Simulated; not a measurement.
A series of calculations on Ga$_{31}$HfAs$_{32}$

**1. Relaxation**

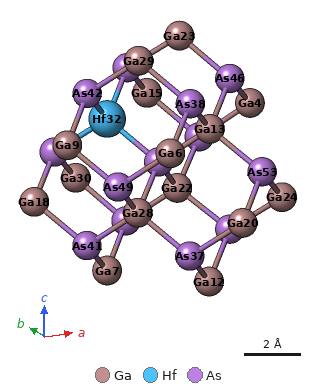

This is the input geometry for a relaxation of a defect cell of composition Ga$_{31}$HfAs$_{32}$ (cell charge +1). The picture is a ball-and-stick view of the atoms within 5.0 Å of the atom that moves most (axes of the cell of the calculation), seen slightly off an axis.

Level of theory: DFT, PBEsol, PAW, plane waves.

Settings: plane-wave cutoff 420 eV; k-point mesh 1 × 1 × 1; mesh shifted by (0.25, 0.25, 0.25); no spin polarisation; atoms relaxed in a fixed cell; force threshold 0.03 eV/Å; at most 80 steps.

```xyz
64
Lattice="11.3200 0.0000 0.0000 0.0000 11.3200 0.0000 0.0000 0.0000 11.3200" Properties=species:S:1:pos:R:3 pbc="T T T"
Ga   11.3004    0.0154   11.3132
Ga    0.0148    0.0210    5.6444
Ga   11.3013    5.6394   11.3087
Ga   11.3087    5.6805    5.6709
Ga    5.6588    0.0138   11.2790
Ga    5.6664   11.3024    5.6899
Ga    5.6762    5.6658    0.0132
Ga    2.8369    2.8691    0.0329
Ga    2.8493    2.8003    5.6245
Ga    2.8224    8.4906    0.0008
Ga    2.8398    8.4737    5.6805
Ga    8.4498    2.8390   11.2963
Ga    8.4816    2.8392    5.6508
Ga    8.5152    8.4963    0.0124
Ga    8.4894    8.4819    5.6848
Ga    2.8228    0.0193    2.8638
Ga    2.8097   11.3024    8.4803
Ga    2.8184    5.6915    2.8523
Ga    2.8322    5.6797    8.4796
Ga    8.5235   11.3166    2.8068
Ga    8.4929   11.3076    8.4909
Ga    8.4464    5.6761    2.8018
Ga    8.5181    5.6459    8.4656
Ga    0.0028    2.8292    2.8239
Ga    0.0110    2.8093    8.4693
Ga   11.3074    8.4860    2.7931
Ga   11.3194    8.5203    8.4954
Ga    5.6479    2.8495    2.8146
Ga    5.6664    2.8154    8.4780
Ga    5.6738    8.4681    2.8150
Ga    5.6607    8.4881    8.4903
Hf    5.6829    5.6727    5.6511
As    1.4000    1.3968    1.4265
As    1.3822    1.4084    7.0591
As    1.4061    7.0913    1.4374
As    1.4461    7.0589    7.0579
As    7.0637    1.4136    1.3951
As    7.0939    1.4304    7.0563
As    7.0332    7.0645    1.3998
As    7.0766    7.0577    7.0937
As    4.2610    4.2527    1.4131
As    4.2535    4.2191    7.0797
As    4.2133    9.9104    1.4009
As    4.2037    9.9097    7.0852
As    9.8981    4.2799    1.4437
As    9.8925    4.2651    7.0520
As    9.8978    9.9427    1.4253
As    9.9160    9.9130    7.0650
As    4.2395    1.4198    4.2505
As    4.2449    1.4314    9.9197
As    4.2218    7.1034    4.2352
As    4.2348    7.0428    9.8890
As    9.9009    1.3865    4.2491
As    9.9180    1.4046    9.9601
As    9.9194    7.0664    4.2324
As    9.9238    7.0729    9.9258
As    1.4583    4.2797    4.2423
As    1.4001    4.2232    9.9200
As    1.4180    9.9178    4.2168
As    1.4027    9.8931    9.9019
As    7.0754    4.2306    4.2451
As    7.0282    4.2239    9.9302
As    7.0765    9.8889    4.2373
As    7.1073    9.9064    9.9141
```

Q: Predict the outcome.

A: The largest move is that of As61, 0.13 Å along [3 −2 −2]. By element the largest moves are As 0.13 Å, Hf 0.11 Å, Ga 0.09 Å. The lattice vectors keep their values. Among the contacts that change: Hf32–As40 2.438 → 2.567 Å, Hf32–As61 2.449 → 2.559 Å, Hf32–As42 2.489 → 2.559 Å, Ga12–As45 2.515 → 2.448 Å. Among the angles between lasting bonds that change: Ga28–As61–Hf32 109.6° → 104.4°, As53–Ga13–As61 110.0° → 105.5°, As45–Ga22–As55 106.8° → 111.0°. The energy falls by 0.721 eV per cell of the calculation in 3 geometry steps. Largest force component: 0.9 eV/Å at the start, 0.024 eV/Å at the end.

After the run, drawn alike:

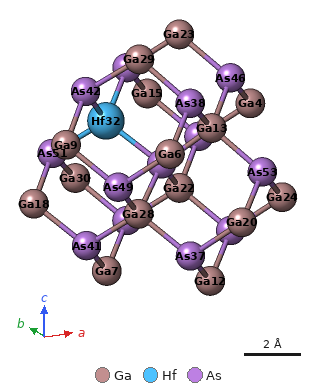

Limits of the set-up: the cell is charged, on a uniform background, and energies carry no finite-size correction.

**2. Relaxation**

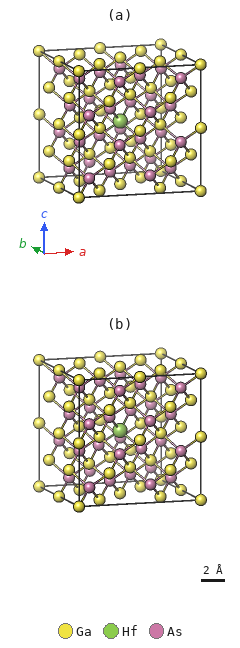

The structure of a defect cell of composition Ga₃₁HfAs₃₂ before (top) and after (bottom) a relaxation, at one scale.

Style: ball-and-stick. Shown: the cell of the calculation, slightly off an axis.

Method: DFT, PBEsol, PAW, plane waves. Set-up: plane-wave cutoff 420 eV; k-point mesh 1 × 1 × 1; mesh shifted by (0.25, 0.25, 0.25); collinear spin; atoms relaxed in a fixed cell; force threshold 0.03 eV/Å; at most 80 steps.

Describe what moved and what it gained.

An As atom moves most: 0.11 Å along [1 −1 −1]. Largest moves by element: As 0.11 Å, Ga 0.08 Å, Hf 0.05 Å. The cell stays as it was. Some distances before and after: As–Hf 2.438 → 2.567 Å, As–Hf 2.449 → 2.555 Å, As–Ga 2.527 → 2.449 Å, As–Hf 2.489 → 2.560 Å. Among the angles between lasting bonds that change: As–Ga–As 110.0° → 106.1°, As–Ga–As 106.8° → 110.2°, As–Ga–As 110.6° → 107.3°. After 3 geometry steps the energy has fallen by 0.650 eV per cell of the calculation. Largest force component: 0.96 eV/Å at the start, 0.025 eV/Å at the end.

**3. Defect**

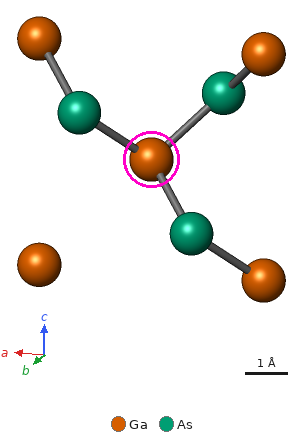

Perfect GaAs. A ball-and-stick model of the atoms within 4.6 Å of one point, in a slice 3.4 Å thick across the line of sight, seen from a free direction.

These are results of an electronic-structure code, DFT, PBEsol, PAW, plane waves, not measurements. (plane-wave cutoff 420 eV; k-point mesh 1 × 1 × 1; mesh shifted by (0.25, 0.25, 0.25); no spin polarisation) Fermi-Dirac smearing of 0.01 eV. A uniform background neutralises the charged cell. The axes drawn are those of the host's conventional cell.

A gallium atom is replaced by hafnium at the ringed place, in charge state +1. The supercell has 64 sites, and the atoms are relaxed at the host's cell.

Predict the relaxed surroundings of the defect.

In the host the Ga atom has 4 As at 2.45 Å; the Hf atom ends with 4 As at 2.56 to 2.57 Å. Of the host's atoms, an arsenic atom moves furthest from its site, by 0.14 Å. The Hf atom itself moves 0.10 Å from where it was put.

The relaxed defect, seen from the same direction:

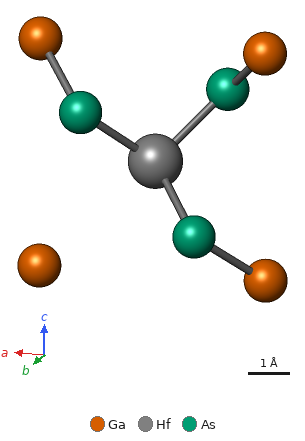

Limits of the set-up: the cell is charged, on a uniform background, and energies carry no finite-size correction.

**4. Defect**

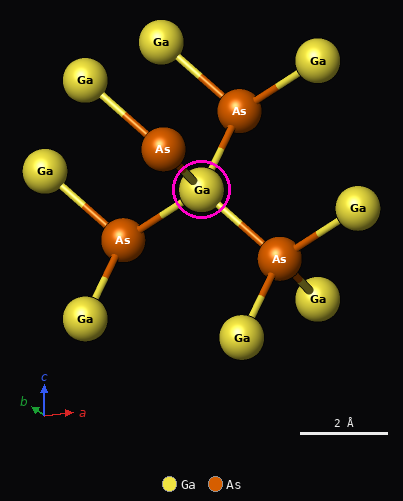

Perfect GaAs. A ball-and-stick model of the atoms within 4.6 Å of one point, in a slice 5.0 Å thick across the line of sight, seen slightly off an axis.

Level of theory: DFT, PBEsol, PAW, plane waves. (plane-wave cutoff 420 eV; k-point mesh 1 × 1 × 1; mesh shifted by (0.25, 0.25, 0.25); no spin polarisation) Fermi-Dirac smearing of 0.01 eV. A uniform background neutralises the charged cell. The axes drawn are those of the host's conventional cell.

A gallium atom is replaced by hafnium at the ringed place, in charge state −1. The supercell has 64 sites, and the atoms are relaxed at the host's cell.

How do the neighbours respond?

In the host the Ga atom has 4 As at 2.45 Å; the Hf atom ends with 4 As at 2.56 Å. Of the host's atoms, an arsenic atom moves furthest from its site, by 0.13 Å.

The relaxed defect, seen from the same direction:

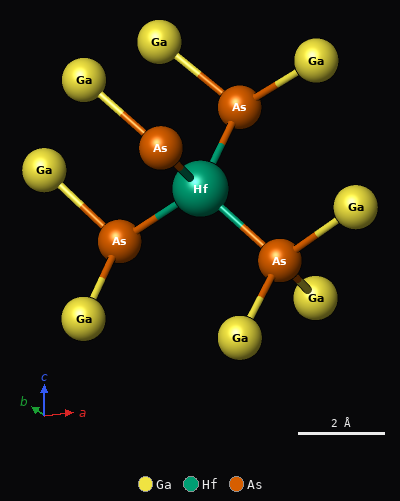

Limits of the set-up: the cell is charged, on a uniform background, and energies carry no finite-size correction.

Run times: 3 timed runs behind this (PBEsol relaxation; inputs of 64 atoms) took 4.9 to 16 s of wall time each, on one NVIDIA GB200 GPU, with 8 threads of Arm Neoverse V2. Launch command: `dft run in.yaml --threads 8 --pin off --max-ram 118750MiB --runs-dir r --events-out ev --progress --plain --backend cuda --devices 0, --max-vram 170GiB`. The machines were shared, so the times are rough. The program was a development build.
